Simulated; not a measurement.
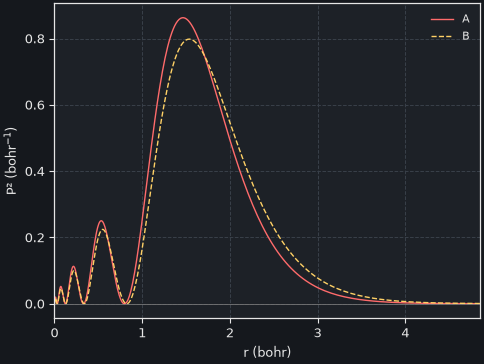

Two nuclei with the same 54 electrons, [Xe], were computed: Ba²⁺; Cs⁺. All numbers are computed, not measured: scalar-relativistic Kohn-Sham, LDA (Slater exchange, Perdew-Wang correlation), spin-unpolarised, spherical densities, finite nucleus (the in-house radial solver).

The plot shows P² of the 5s orbital in both runs (large components where relativistic).

**Which curve belongs to which run?**

A is Ba²⁺ (⟨r⟩ = 1.63 bohr, eigenvalue −46.2 eV); B is Cs⁺ (⟨r⟩ = 1.73 bohr, eigenvalue −32.2 eV). The larger nuclear charge pulls the orbital in.

Run times: of two timed runs behind this, the shorter needed 5.5 s of wall time and the longer 6.4 s, on one thread (processor not recorded).
